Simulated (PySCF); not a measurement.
**NMR shielding calculation, with input and output: C9H15B**

The run: NMR shielding calculation of C9H15B, SMILES CB(C)[C@H]1[C@@H]2C=C[C@H]1CC2. Method and program: GIAO PBE0/6-31G* NMR shielding, non-relativistic, gas phase (PySCF 2.14.0).

The geometry comes from this level: GFN2-xTB. Figures and captions count atoms from 1; the log counts them from 0 in places.

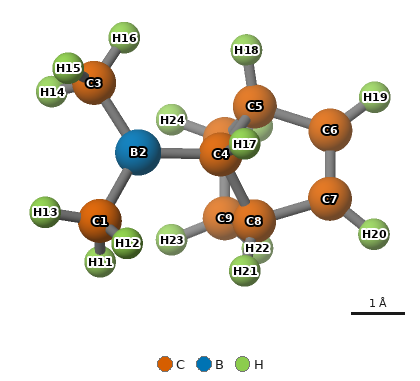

Figure 1. The structure (ball-and-stick view, seen at a tilt; atoms are numbered from 1 in the order of the input).

### Input file
```
{"job": {"xc": "PBE0", "basis": "6-31G*", "kind": "nmr", "pop": true}, "charge": 0, "multiplicity": 1}
C      2.134189    -1.445827     0.554238
B      1.503187    -0.065419     0.115703
C      2.253197     1.271771     0.484596
C      0.180573    -0.066731    -0.753409
C     -0.808190     1.114540    -0.664943
C     -1.924566     0.626278    -1.550533
C     -1.992454    -0.691339    -1.415717
C     -0.922849    -1.099842    -0.437195
C     -1.413158    -0.584546     0.936500
C     -1.327382     0.944012     0.781270
H      1.494770    -1.945912     1.280945
H      2.211980    -2.131676    -0.288114
H      3.121118    -1.356637     1.002228
H      2.364679     1.357515     1.565415
H      3.268196     1.258307     0.088045
H      1.773575     2.179868     0.130069
H      0.502613    -0.190540    -1.796819
H     -0.427021     2.108069    -0.887970
H     -2.569720     1.272208    -2.118891
H     -2.706794    -1.369758    -1.846921
H     -0.642234    -2.150100    -0.446413
H     -2.426265    -0.924765     1.149923
H     -0.757334    -0.937224     1.731470
H     -0.617268     1.373139     1.486806
H     -2.292034     1.431439     0.920491
```

The first line tells a small driver script what to run in PySCF; the rest is the geometry in Å.

Command:
```bash
OMP_NUM_THREADS=1 python <driver script> task.json out
```

### What the program printed
```
coarse grid: 20160 points
cycle   1  E = -376.3335406739  dE =  1.383e+00  |g| = 5.963e-01  |ddm| = 4.434e+00
cycle   2  E = -376.3168158306  dE =  1.672e-02  |g| = 6.609e-01  |ddm| = 1.396e+00
cycle   3  E = -376.4303840452  dE = -1.136e-01  |g| = 6.911e-02  |ddm| = 8.373e-01
cycle   4  E = -376.4312864770  dE = -9.024e-04  |g| = 2.791e-02  |ddm| = 1.096e-01
cycle   5  E = -376.4314789697  dE = -1.925e-04  |g| = 4.834e-03  |ddm| = 3.462e-02
cycle   6  E = -376.4314849723  dE = -6.003e-06  |g| = 6.918e-04  |ddm| = 5.928e-03
final grid: 192664 points
cycle   7  E = -376.3449415950  dE = -6.550e-05  |g| = 1.138e-02  |ddm| = 4.505e-02
cycle   8  E = -376.3449279569  dE =  1.364e-05  |g| = 1.383e-02  |ddm| = 2.765e-02
cycle   9  E = -376.3449760830  dE = -4.813e-05  |g| = 1.172e-03  |ddm| = 1.609e-02
cycle  10  E = -376.3449763855  dE = -3.025e-07  |g| = 3.396e-04  |ddm| = 1.570e-03
cycle  11  E = -376.3449764120  dE = -2.644e-08  |g| = 1.201e-04  |ddm| = 4.133e-04
cycle  12  E = -376.3449764151  dE = -3.134e-09  |g| = 4.804e-05  |ddm| = 1.605e-04
cycle  13  E = -376.3449764157  dE = -6.004e-10  |g| = 4.915e-06  |ddm| = 5.093e-05
```

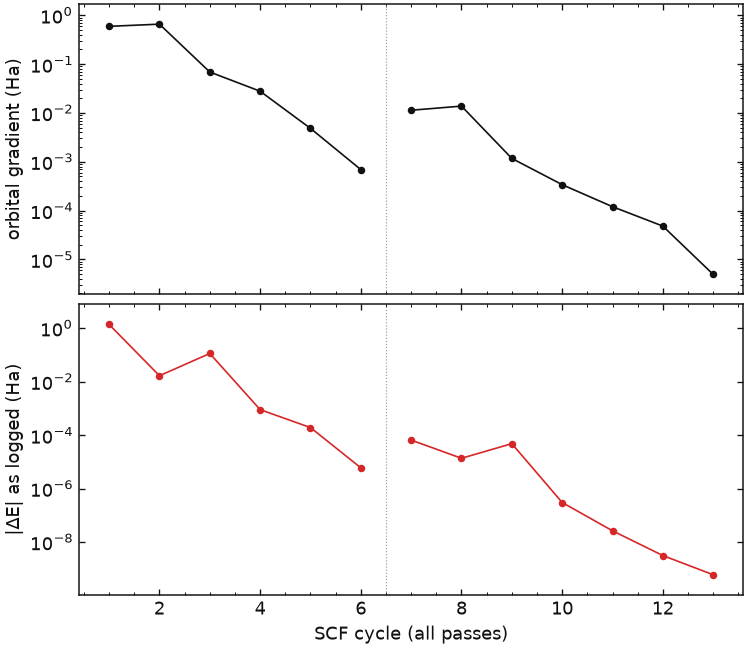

Figure 2. Convergence of the self-consistent field: orbital gradient and size of the energy change against the SCF cycle. The dotted line marks the change from a coarse to the final integration grid. The first 6 cycles use a coarse grid, the final grid takes over at cycle 7, and the field converges after 13 cycles in all.

```
converged SCF energy = -376.3449764157

GIAO shielding tensors (ppm)
atom      isotropic    diamagn.    paramagn.     s11        s22        s33       span
  0 C      185.290     251.679     -66.389    169.725    189.811    196.333     26.608
  1 B       32.297     190.449    -158.152    -18.038    -12.979    127.906    145.944
  2 C      183.336     251.221     -67.885    165.044    189.651    195.312     30.268
  3 C      129.722     245.072    -115.351    112.623    113.861    162.681     50.058
  4 C      151.691     248.002     -96.311    141.051    151.791    162.231     21.180
  5 C       63.274     258.041    -194.767    -31.699     54.057    167.465    199.164
  6 C       62.698     257.982    -195.284    -32.052     53.723    166.425    198.477
  7 C      152.295     248.054     -95.759    141.017    153.009    162.859     21.842
  8 C      169.453     248.577     -79.125    158.989    165.681    183.689     24.699
  9 C      169.632     248.527     -78.895    158.869    165.835    184.193     25.324
 10 H       31.684      31.581       0.103     27.204     32.524     35.325      8.120
 11 H       31.643      31.007       0.636     26.874     31.653     36.401      9.528
 12 H       31.511      30.449       1.062     27.308     30.680     36.544      9.235
 13 H       31.594      30.602       0.992     28.788     29.980     36.014      7.226
 14 H       31.661      29.773       1.888     27.480     30.109     37.393      9.913
 15 H       31.234      31.904      -0.670     26.248     32.644     34.811      8.563
 16 H       30.647      31.805      -1.157     27.705     28.956     35.280      7.575
 17 H       29.143      32.006      -2.863     24.994     27.702     34.734      9.740
 18 H       26.033      29.471      -3.438     24.486     26.342     27.272      2.786
 19 H       26.031      29.494      -3.463     24.525     26.311     27.258      2.733
 20 H       29.255      32.233      -2.978     25.237     27.852     34.675      9.438
 21 H       31.225      31.893      -0.668     26.343     27.768     39.564     13.221
 22 H       30.894      32.325      -1.432     27.275     28.503     36.904      9.629
 23 H       30.793      32.330      -1.537     27.118     28.494     36.766      9.649
 24 H       31.203      31.841      -0.638     26.295     27.731     39.583     13.288
```

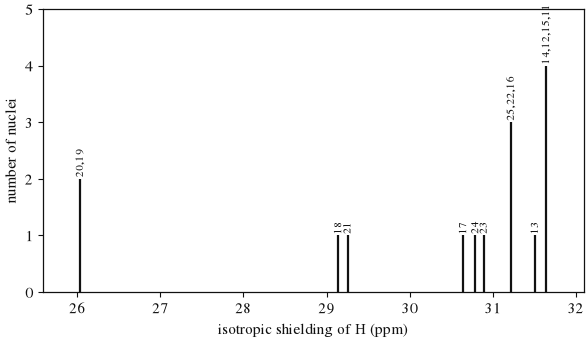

Figure 3. Isotropic shieldings of the hydrogen nuclei in this fixed geometry, labelled by atom number; shielding grows to the right, so chemical shift grows to the left. The least shielded is H20 (26.0 ppm), the most shielded H11 (31.7 ppm).

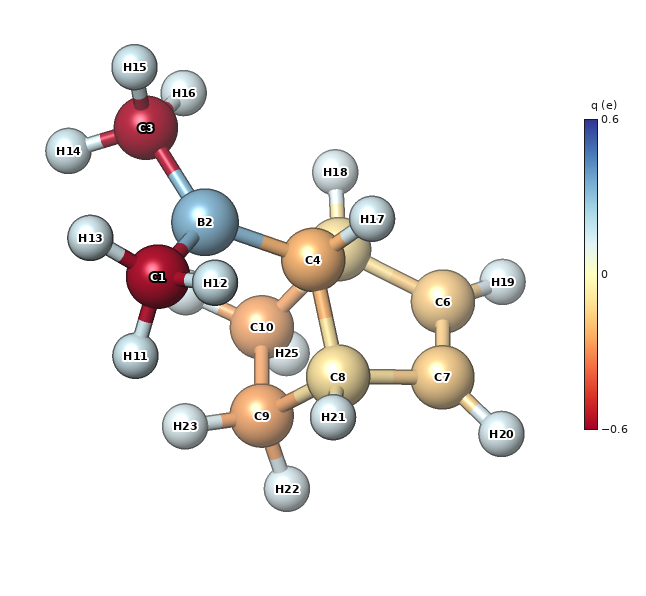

Figure 4. IAO charges, as the colour of each atom (ball-and-stick view, seen at a tilt; atoms are numbered from 1 in the order of the input). By element: C −0.57 to −0.11, B +0.34 and H +0.13 to +0.16 e.

### Key numbers

- outcome: converged
- total energy: −376.344976 hartree
- HOMO: −6.42 eV
- LUMO: −0.10 eV
- dipole moment: 0.27 D
- isotropic shielding, C: 62.7 to 185.3 ppm
- isotropic shielding, B: 32.3 ppm
- isotropic shielding, H: 26.0 to 31.7 ppm
- hardware: 1 CPU thread, shared host
- wall time: 72 s
- peak memory: 0.97 GiB

Hardware: one thread of AMD EPYC. The machine was shared with other jobs.
